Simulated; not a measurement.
**Ligand exchange: NaCl + C3H9AlS → NaSH + C3H8AlCl**

Species: NaCl, singlet; C3H9AlS `C[CH](C)[AlH][SH]`, singlet; NaSH `[Na][SH]`, singlet; C3H8AlCl `C[CH](C)[AlH][Cl]`, singlet. The partners trade Cl for SH: Na–Cl and Al–SH bonds give way to Na–SH and Al–Cl.

Shapes, held fixed at every level: PBE0-D4/def2-TZVP. Flexible molecules stand in one conformer, not always the lowest. Programs: an electronic-structure code. Electronic energies: no zero-point or thermal term.

```json
{"level": "HF/def2-SVP", "kind": "Hartree–Fock", "ΔE (kJ/mol)": "+29.9", "less CCSD(T)/def2-TZVPP": "+0.9"}
{"level": "HF/def2-TZVPP", "kind": "Hartree–Fock", "ΔE (kJ/mol)": "+30.2", "less CCSD(T)/def2-TZVPP": "+1.2"}
{"level": "r2SCAN-D4/def2-TZVPP", "kind": "meta-GGA", "ΔE (kJ/mol)": "+32.1", "less CCSD(T)/def2-TZVPP": "+3.1"}
{"level": "wB97M-V/def2-TZVPP", "kind": "range-separated hybrid", "ΔE (kJ/mol)": "+28.1", "less CCSD(T)/def2-TZVPP": "-0.9"}
{"level": "B2PLYP/def2-TZVPP", "kind": "double hybrid", "ΔE (kJ/mol)": "+27.4", "less CCSD(T)/def2-TZVPP": "-1.6"}
{"level": "CCSD(T)/def2-SVP", "kind": "coupled cluster or CI", "ΔE (kJ/mol)": "+29.5", "less CCSD(T)/def2-TZVPP": "+0.5"}
{"level": "CCSD/def2-SVP", "kind": "coupled cluster or CI", "ΔE (kJ/mol)": "+29.3", "less CCSD(T)/def2-TZVPP": "+0.3"}
{"level": "CCSD(T)/def2-TZVPP", "kind": "coupled cluster or CI", "ΔE (kJ/mol)": "+29.0", "less CCSD(T)/def2-TZVPP": "0.0"}
```

The highest level, CCSD(T)/def2-TZVPP, gives ΔE = +29.0 kJ/mol; the levels span +27.4 to +32.1. The column of differences is taken from that level and isn't an error. No measured value is set beside it here. Outer-core shells of Na are correlated in most correlated rows, in sets that cover them unevenly.

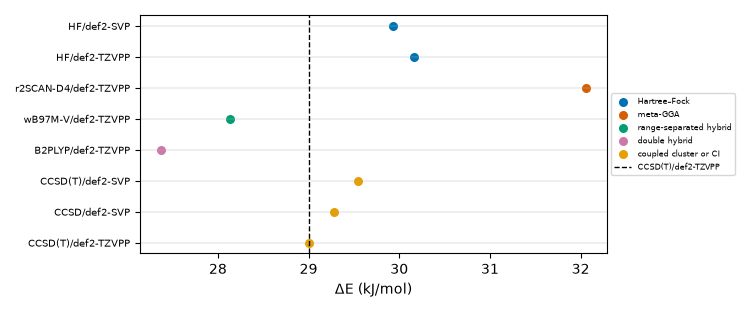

The values of the table, level by level.

Cost: 23 timed runs behind this (inputs of 2 to 14 atoms) took 0.15 s to 15 min of wall time each (median 5.5 s), on 2 to 4 threads of Arm Neoverse V1 (where recorded). Among them: CCSD(T)/def2-SVP single point (4 runs), 0.15 to 8.5 s each; r2SCAN-D4/def2-TZVPP single point (4 runs), 1.1 to 7.5 s each; wB97M-V/def2-TZVPP single point (4 runs), 2 to 18 s each; CCSD(T)/def2-TZVPP single point (4 runs), 0.55 s to 15 min each. The times give a sense of scale, and aren't a controlled comparison. Some hosts were shared, and the program was a development build.
